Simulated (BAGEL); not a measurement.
**CH4FGaO (SMILES C[O][GaH][F]) at HF/3-21G (density fitting with qzvpp-jkfit)**

What is the energy change on altering one bond length of CH4FGaO at HF/3-21G (density fitting with qzvpp-jkfit)? 

The calculation is run with BAGEL 1.2.2.

2 further runs of the same task are left out: 1 that didn't finish, 1 set aside as unsound or not needed.

## Step 1: Starting point

The species is CH4FGaO (8 atoms), meant as a singlet with charge 0. SMILES: `C[O][GaH][F]`. The shape comes from GFN2-xTB, which is rough for such elements, and wasn't checked as a minimum. This is one conformer, not always the lowest.

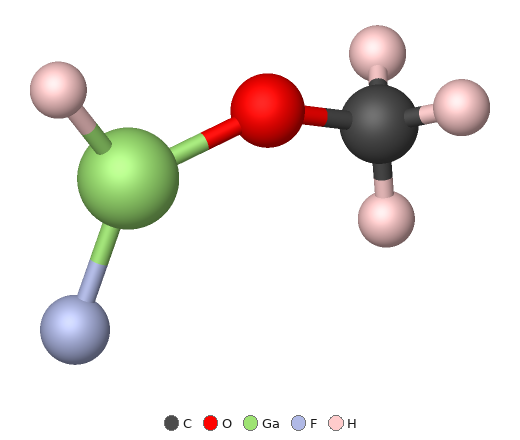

Viewed from a chosen angle; carbon dark grey, oxygen red, gallium green, fluorine light blue, hydrogen pink.

## Step 2: A single-point energy at HF/3-21G (density fitting with qzvpp-jkfit)

Contents of input.json:

```json
{ "bagel" : [

{
  "title" : "molecule",
  "basis" : "3-21g",
  "df_basis" : "qzvpp-jkfit",
  "angstrom" : "true",
  "geometry" : [
    { "atom" : "C", "xyz" : [    0.436300,    1.274010,    0.043120 ] },
    { "atom" : "O", "xyz" : [    0.179900,   -0.061870,    0.440100 ] },
    { "atom" : "Ga", "xyz" : [   -0.507920,   -1.583530,    0.023000 ] },
    { "atom" : "F", "xyz" : [   -1.318860,   -1.930610,   -1.485440 ] },
    { "atom" : "H", "xyz" : [    1.510130,    1.460760,    0.121260 ] },
    { "atom" : "H", "xyz" : [    0.116490,    1.461310,   -0.985240 ] },
    { "atom" : "H", "xyz" : [   -0.100060,    1.951840,    0.711520 ] },
    { "atom" : "H", "xyz" : [   -0.315970,   -2.571910,    1.131680 ] }
  ]
},
{
  "title" : "hf"
},
{
  "title" : "print",
  "file" : "orbitals.molden",
  "orbitals" : "true"
}

]}
```

Run with:

```bash
$ BAGEL_NUM_THREADS=1 BAGEL input.json > input.out
```

Output:

```text
* using 1 threads per process

  ===============================================================
  ===============================================================

  *** Geometry ***

  { "atom" : "C", "xyz" : [      0.824488,      2.407530,      0.081485 ] },
  { "atom" : "O", "xyz" : [      0.339962,     -0.116917,      0.831668 ] },
  { "atom" : "Ga", "xyz" : [     -0.959830,     -2.992438,      0.043464 ] },
  { "atom" : "F", "xyz" : [     -2.492284,     -3.648324,     -2.807075 ] },
  { "atom" : "H", "xyz" : [      2.853732,      2.760436,      0.229148 ] },
  { "atom" : "H", "xyz" : [      0.220134,      2.761476,     -1.861834 ] },
  { "atom" : "H", "xyz" : [     -0.189086,      3.688443,      1.344578 ] },
  { "atom" : "H", "xyz" : [     -0.597097,     -4.860206,      2.138565 ] },

  Number of auxiliary basis functions:      567

  Since a DF basis is specified, we compute 2- and 3-index integrals:
    o Being stored without compression. Storage requirement is 0.015 GB

  Number of basis functions:       57
  Number of electrons      :       58

    * METHOD: MOLECULE                             0.27

  *** RHF ***

  === Nuclear Repulsion ===
   279.4440767663

      * DIIS with orbital gradients will be used.

  === RHF iteration (3-21g) ===
      0      -2127.03577841          0.02877524           0.08
      1      -2127.17605447          0.01822010           0.08
      2      -2127.24740839          0.00141990           0.08
      3      -2127.24829110          0.00052905           0.08
      4      -2127.24837094          0.00012368           0.08
      5      -2127.24838129          0.00003065           0.08
      6      -2127.24838202          0.00000999           0.08
      7      -2127.24838208          0.00000241           0.08
      8      -2127.24838208          0.00000073           0.08
      9      -2127.24838208          0.00000029           0.08
     10      -2127.24838208          0.00000011           0.08
     11      -2127.24838208          0.00000004           0.08
     12      -2127.24838208          0.00000002           0.08
     13      -2127.24838208          0.00000000           0.08
    * SCF iteration converged.

    * Permanent dipole moment:
           (   -0.228038,    -0.414571,    -0.192918) a.u.

    * METHOD: HF                                   1.26

    * METHOD: PRINT                                0.00

  ===============================================================
```

Wall time 1.7 s (1 thread of Arm Neoverse V2, shared host); peak memory 0.1 GiB.

## Step 3: The distorted shape

Contents of hf.json:

```json
{ "bagel": [

{
  "title": "molecule",
  "basis": "3-21g",
  "df_basis": "qzvpp-jkfit",
  "angstrom": true,
  "geometry": [
    { "atom": "C", "xyz": [    0.532231,    1.217827,    0.351591 ] },
    { "atom": "O", "xyz": [    0.275831,   -0.118053,    0.748571 ] },
    { "atom": "Ga", "xyz": [   -0.411989,   -1.639713,    0.331471 ] },
    { "atom": "F", "xyz": [   -1.222929,   -1.986793,   -1.176969 ] },
    { "atom": "H", "xyz": [    1.606061,    1.404577,    0.429731 ] },
    { "atom": "H", "xyz": [    0.116490,    1.461310,   -0.985240 ] },
    { "atom": "H", "xyz": [   -0.004129,    1.895657,    1.019991 ] },
    { "atom": "H", "xyz": [   -0.220039,   -2.628093,    1.440151 ] }
  ]
},
{ "title": "hf" },
{ "title": "print", "file": "orbitals.molden", "orbitals": true }

]}
```

Run with:

```bash
$ BAGEL_NUM_THREADS=1 BAGEL hf.json > hf.out
```

Output:

```text
* using 1 threads per process

  ===============================================================
  ===============================================================

  *** Geometry ***

  { "atom" : "C", "xyz" : [      1.005771,      2.301359,      0.664411 ] },
  { "atom" : "O", "xyz" : [      0.521245,     -0.223088,      1.414594 ] },
  { "atom" : "Ga", "xyz" : [     -0.778546,     -3.098608,      0.626389 ] },
  { "atom" : "F", "xyz" : [     -2.311001,     -3.754495,     -2.224149 ] },
  { "atom" : "H", "xyz" : [      3.035015,      2.654266,      0.812074 ] },
  { "atom" : "H", "xyz" : [      0.220134,      2.761476,     -1.861834 ] },
  { "atom" : "H", "xyz" : [     -0.007803,      3.582273,      1.927504 ] },
  { "atom" : "H", "xyz" : [     -0.415813,     -4.966376,      2.721491 ] },

  Number of auxiliary basis functions:      567

  Since a DF basis is specified, we compute 2- and 3-index integrals:
    o Being stored without compression. Storage requirement is 0.015 GB

  Number of basis functions:       57
  Number of electrons      :       58

    * METHOD: MOLECULE                             0.27

  *** RHF ***

  === Nuclear Repulsion ===
   278.2564600907

      * DIIS with orbital gradients will be used.

  === RHF iteration (3-21g) ===
      0      -2126.99526896          0.02881562           0.08
      1      -2127.13419445          0.01852583           0.08
      2      -2127.20791295          0.00151057           0.08
      3      -2127.20889788          0.00059297           0.07
      4      -2127.20899895          0.00013838           0.07
      5      -2127.20901121          0.00003014           0.08
      6      -2127.20901201          0.00000725           0.08
      7      -2127.20901204          0.00000263           0.08
      8      -2127.20901204          0.00000077           0.08
      9      -2127.20901204          0.00000027           0.07
     10      -2127.20901204          0.00000011           0.07
     11      -2127.20901204          0.00000004           0.07
     12      -2127.20901204          0.00000002           0.07
     13      -2127.20901204          0.00000000           0.07
    * SCF iteration converged.

    * Permanent dipole moment:
           (   -0.264241,    -0.318812,    -0.375090) a.u.

    * METHOD: HF                                   1.24

    * METHOD: PRINT                                0.00

  ===============================================================
```

Run time: 1.7 s. Hardware: 1 thread of Arm Neoverse V2, shared host; peak memory 0.11 GiB.

## Step 4: Results

Level: HF/3-21G (density fitting with qzvpp-jkfit).

```
                                                         quantity           value
                                        first shape: total energy  -2127.24838 Eh
                                       first shape: dipole moment          1.30 D
                                         first shape: HOMO energy       -11.64 eV
                                         first shape: LUMO energy         2.17 eV
                                       first shape: HOMO–LUMO gap        13.81 eV
                                    distorted shape: total energy  -2127.20901 Eh
                                   distorted shape: dipole moment          1.42 D
                                     distorted shape: HOMO energy       -11.15 eV
                                     distorted shape: LUMO energy         2.12 eV
                                   distorted shape: HOMO–LUMO gap        13.27 eV
energy change with the C1–H6 bond stretched from 1.093 to 1.421 Å        1.071 eV
```

What this shows: With the C1–H6 bond stretched from 1.093 to 1.421 Å the energy rises by 1.07 eV (103 kJ/mol). The first shape isn't relaxed at this level, so the change isn't measured from a minimum.
